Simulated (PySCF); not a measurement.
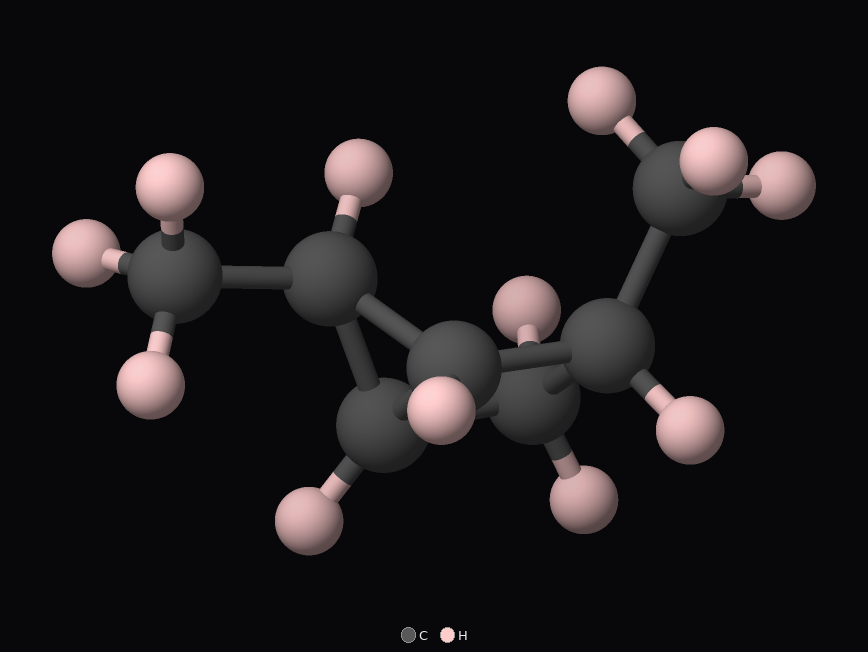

The geometry was computed by an optimisation with GFN2-xTB. No frequency run is at hand to confirm it as a minimum. Properties computed with PBE0/pcSseg-1, gas phase (PySCF 2.14.0).

Question: What is the HOMO–LUMO gap?

Answer: 9.00 eV.

Question: Give the dipole moment at this level.

Answer: 0.19 D.

Question: Estimate the HOMO energy (Kohn–Sham orbital).

Answer: −7.30 eV.

Time and hardware: the PBE0/pcSseg-1 NMR shielding run behind this (19 atoms in its input) took 24 s of wall time on one thread (processor not recorded).
